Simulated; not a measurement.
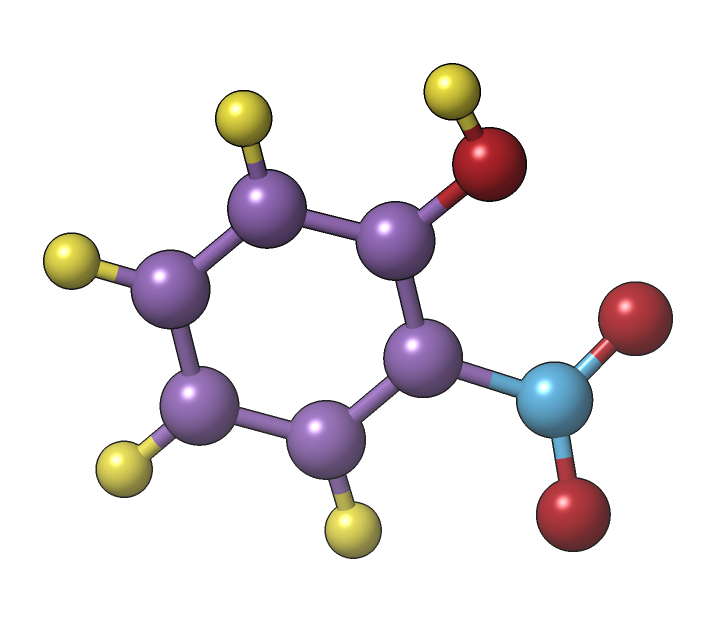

Rendered structure (ball-and-stick style). Colours: oxygen red, nitrogen blue, carbon purple, hydrogen yellow.

Computed geometry: PBE0-D4/def2-TZVP optimisation.

> What is the molecular formula?

C6H5NO3, 15 atoms: 6 carbon, 5 hydrogen, 1 nitrogen and 3 oxygen.

> Give the symmetry (Schoenflies symbol).

C1.

More results for the same structure follow; atom numbers are the same in all pictures, views and colours differ.

Geometry

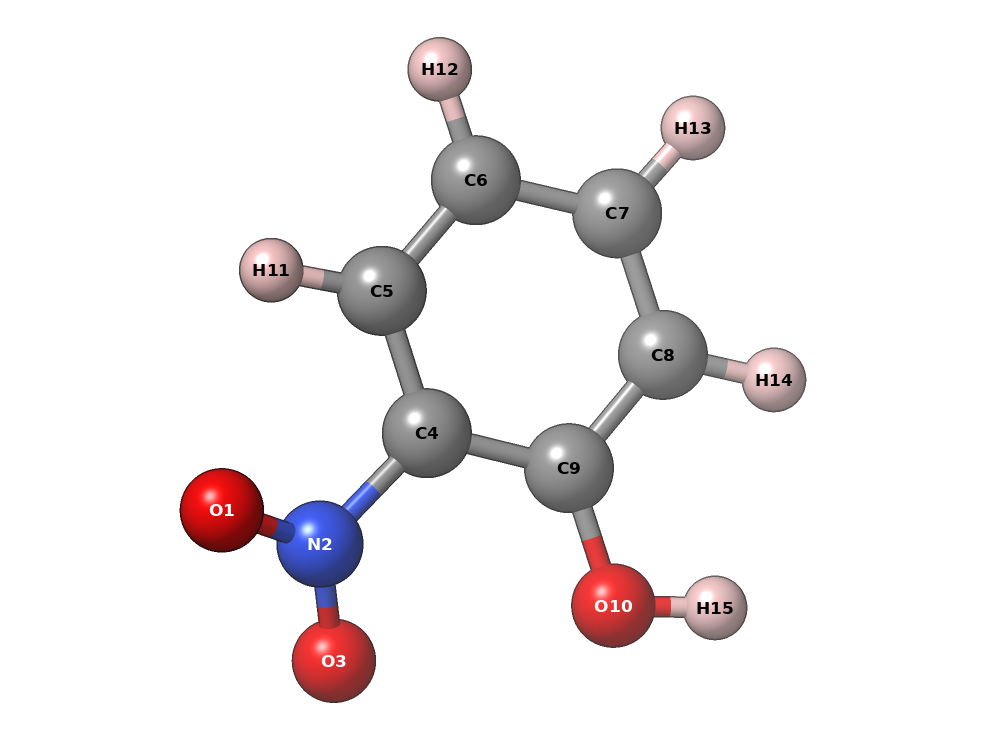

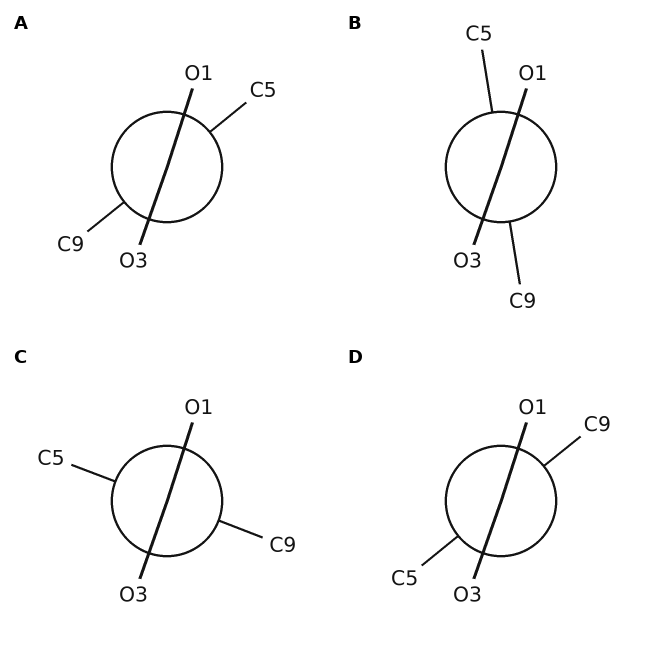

Atoms fade into the background with distance from the viewer. Bonds that would overlap in a projection are set slightly apart.

> Which Newman projection shows the view along N2–C4, with N2 in front?

B. The torsion angle O1–N2–C4–C5 is −27°, synperiplanar.

Dipole moment

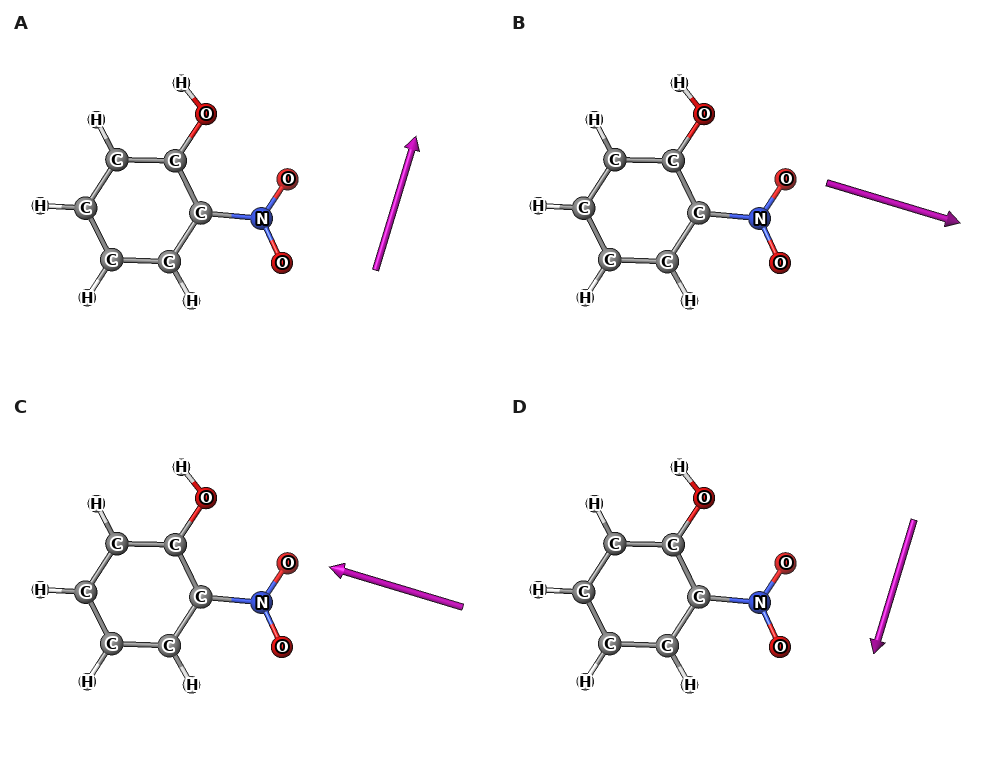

The same molecule four times, each with an arrow. Properties computed with RKS PBE-D4/def2-TZVPP.

> Which arrow points along the dipole moment, from the negative to the positive end?

C. The dipole moment is 5.39 D.

Thermal motion

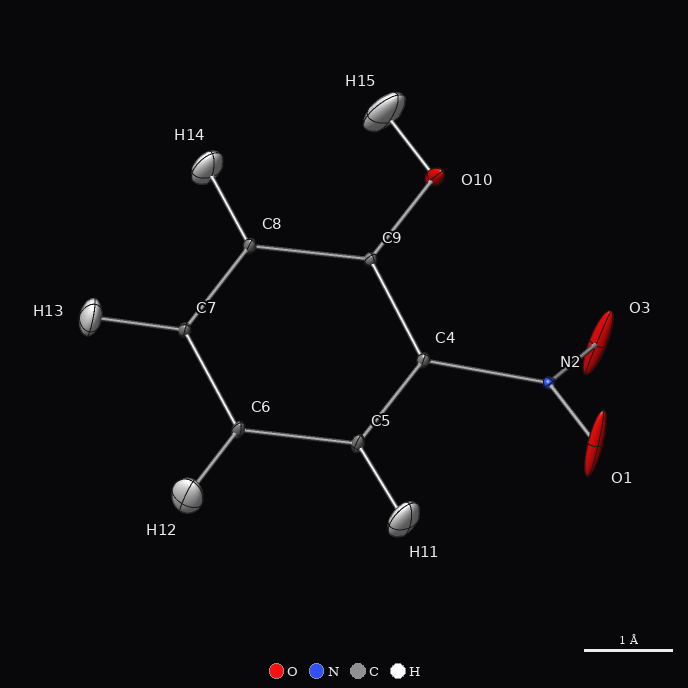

Displacement ellipsoids at the 50 % level, from the internal vibrations of the free molecule (harmonic, no overall translation or rotation; no half-axis is drawn under 0.075 Å). Vibrations computed with RKS PBE0-D4/def2-TZVP. Temperature: 298 K.

> Which atom moves most?

H15, with U_eq = 0.0390 Å².

> Does H15 move more along its bond or across it?

Across it: the root-mean-square amplitude is 0.094 Å along the bond and up to 0.301 Å across, since bending and torsion are softer than stretching.

List U_eq and the three principal root-mean-square amplitudes for each kind of atom.

```csv
atom,U_eq (Å²),rms amplitudes (Å)
O1,0.0278,"0.035, 0.062, 0.280"
N2,0.0015,"0.034, 0.039, 0.042"
O3,0.0331,"0.033, 0.066, 0.307"
C4,0.0032,"0.036, 0.042, 0.081"
C5,0.0051,"0.038, 0.044, 0.110"
C6,0.0047,"0.037, 0.042, 0.105"
C7,0.0034,"0.034, 0.042, 0.086"
C8,0.0039,"0.034, 0.042, 0.094"
C9,0.0029,"0.036, 0.041, 0.075"
O10,0.0101,"0.037, 0.062, 0.158"
H11,0.0226,"0.080, 0.127, 0.213"
H12,0.0235,"0.080, 0.124, 0.221"
H13,0.0213,"0.081, 0.121, 0.206"
H14,0.0231,"0.080, 0.122, 0.219"
H15,0.0390,"0.086, 0.137, 0.301"
```

Vibrations

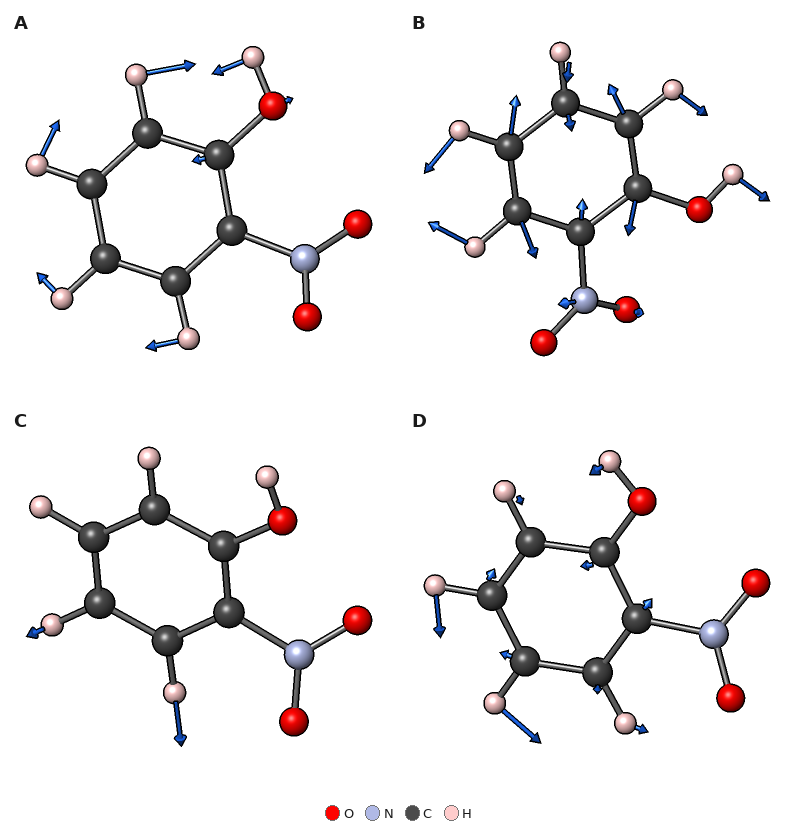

4 normal modes of one molecule or complex, as arrows. Harmonic vibrations computed with RKS PBE0-D4/def2-TZVP at a stationary point of the same level.

> Match the panels to the wavenumbers 1342 cm⁻¹, 1502 cm⁻¹, 1663 cm⁻¹, 3240 cm⁻¹.

A: 1342 cm⁻¹
B: 1663 cm⁻¹
C: 3240 cm⁻¹, C–H stretching
D: 1502 cm⁻¹

Wall time of the runs with 15 atoms in the input: PBE-D4/def2-TZVPP single point, 12 s; PBE0-D4/def2-TZVP relaxation, 26 s; PBE0-D4/def2-TZVP vibrational analysis, 8 min. They ran on one NVIDIA H100 GPU, with 2 threads of AMD EPYC 7R13. Launch command: `dft run in.yaml --threads 2 --pin off --events-out ev --progress --plain --max-ram 32768MiB --backend cuda --devices 0, --max-vram 18GiB`. The times give a sense of scale, and aren't a controlled comparison. The hosts and some GPUs were shared with other jobs. The program was a development build.
